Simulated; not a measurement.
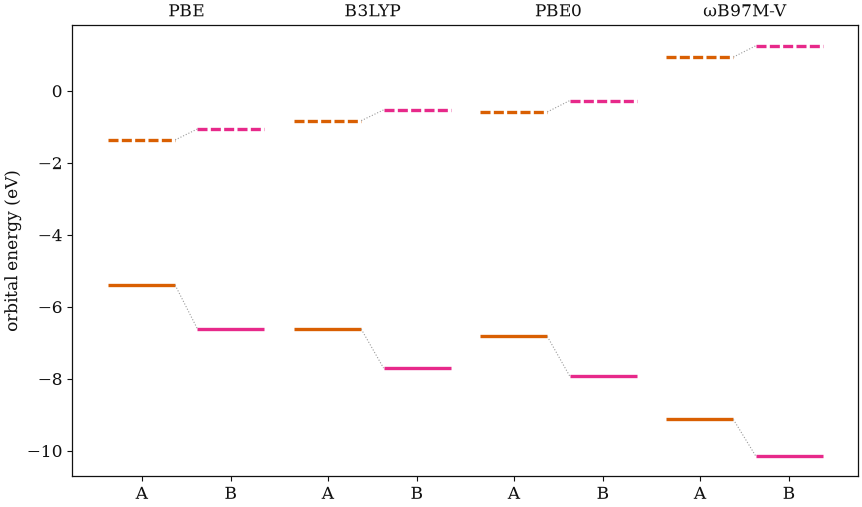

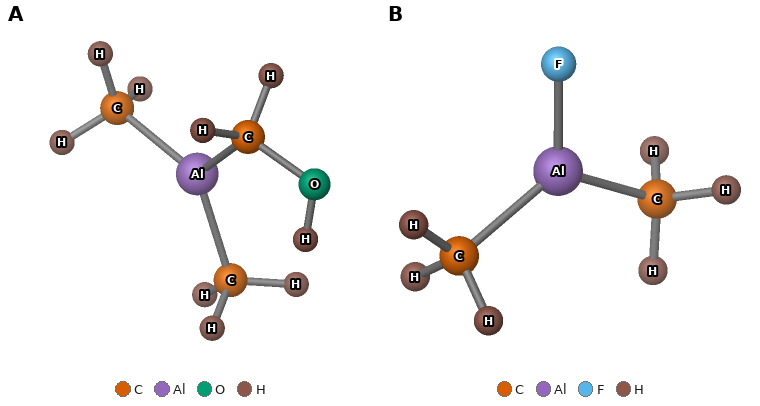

One change: A, C₃H₉AlO (SMILES [CH3][Al]([CH3])[CH2]O), becomes B, C₂H₆AlF (SMILES [CH3][Al]([CH3])[F]). CH₃O (bound through C) on Al is replaced by F. HOMO (solid) and LUMO (dashed) computed in def2-TZVPP at PBE0-D4/def2-TZVP geometries, both minima by their frequencies, gas phase. Empty levels above zero depend strongly on the basis.

### What does the change do to HOMO and LUMO?

PBE: the HOMO falls by 1.22 eV, the LUMO rises by 0.31 eV, and the separation goes from 4.04 to 5.56 eV. B3LYP: the HOMO falls by 1.08 eV, the LUMO rises by 0.30 eV, and the separation goes from 5.79 to 7.17 eV. PBE0: the HOMO falls by 1.10 eV, the LUMO rises by 0.31 eV, and the separation goes from 6.24 to 7.65 eV. ωB97M-V: the HOMO falls by 1.02 eV, the LUMO rises by 0.31 eV, and the separation goes from 10.07 to 11.40 eV.

### Do the functionals agree on the effect?

They agree on the direction for both levels; the HOMO shift lies between −1.22 and −1.02 eV and the LUMO shift between 0.30 and 0.31 eV, while the separations themselves differ by up to 6.0 eV between functionals.

Caveats: one conformer of each flexible molecule.
